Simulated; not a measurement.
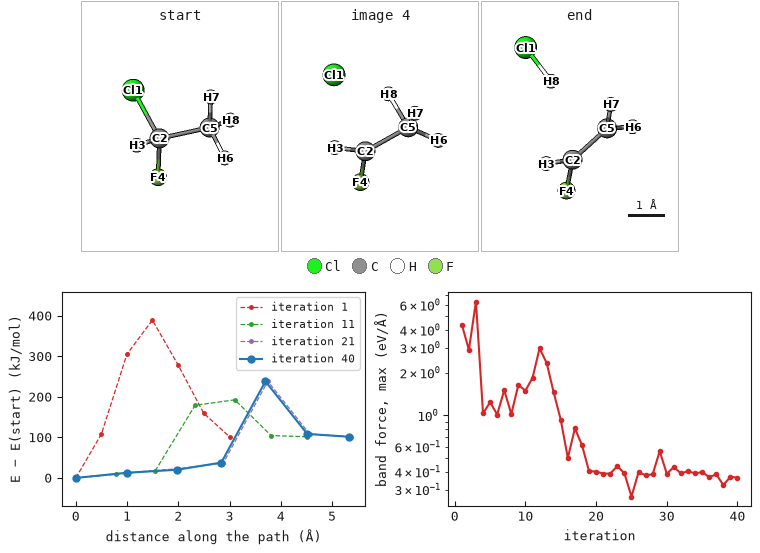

A nudged-elastic-band calculation for C2H4ClF. Images are numbered from 0 (start) to 6 (end). The plot follows the band through its iterations. Style: ball-and-stick. Shown at a tilt.

These are results of RKS PBE0-D4/def2-SVP, not measurements.

Input file:
```yaml
crystal:
  periodic: [false, false, false]
  atoms:
    - {symbol: Cl, position_ang: [0.292666, -2.037094, 0.332662]}
    - {symbol: C, position_ang: [-0.177709, -0.504996, -0.448936]}
    - {symbol: H, position_ang: [0.303092, -0.511135, -1.428145]}
    - {symbol: F, position_ang: [-1.525967, -0.519112, -0.647148]}
    - {symbol: C, position_ang: [0.207496, 0.673167, 0.394485]}
    - {symbol: H, position_ang: [-0.107204, 1.590413, -0.108032]}
    - {symbol: H, position_ang: [1.287694, 0.697339, 0.537298]}
    - {symbol: H, position_ang: [-0.280068, 0.611519, 1.367817]}
basis:
  gaussian: {orbitals: def2-SVP}
hamiltonian: {xc: pbe0, dispersion: d4}
neb:
  images: 5
  climbing: true
  max_iterations: 40
  initial_path: idpp
  final_atoms:
    - {symbol: Cl, position_ang: [0.132951, -1.982034, 2.073601]}
    - {symbol: C, position_ang: [-0.151261, 0.119340, -1.018410]}
    - {symbol: H, position_ang: [0.546319, -0.442678, -1.630149]}
    - {symbol: F, position_ang: [-1.414973, -0.079377, -1.384350]}
    - {symbol: C, position_ang: [0.175299, 0.914173, -0.015710]}
    - {symbol: H, position_ang: [-0.576135, 1.454418, 0.546157]}
    - {symbol: H, position_ang: [1.219304, 1.051050, 0.230747]}
    - {symbol: H, position_ang: [0.068498, -1.034792, 1.198113]}
```

Run as
```bash
dft run in.yaml --threads 2 --pin off --events-out ev --progress --plain --max-ram 4352MiB
```

> Did the band converge, and can the barrier be trusted?

The result isn't final. The band hadn't converged when the run stopped after 40 iterations. The largest component of the band force went from 4.4 to 0.36 eV/Å. The barrier read from it is provisional, though the highest image hardly moved in the last two iterations. The largest force component is 0.51 eV/Å at the start and 0.74 eV/Å at the end; unless such forces sit on atoms held in place, that end is no minimum, and the barrier measured from it can be far off. The first iteration put the highest image at 389.2 kJ/mol. The energy climbs by 238.3 kJ/mol to image 4 and then falls by 136.7 kJ/mol, so the end point sits at +101.5 kJ/mol.

Cost: 7.3 min on 2 threads of Arm Neoverse N1, with other jobs on the host.
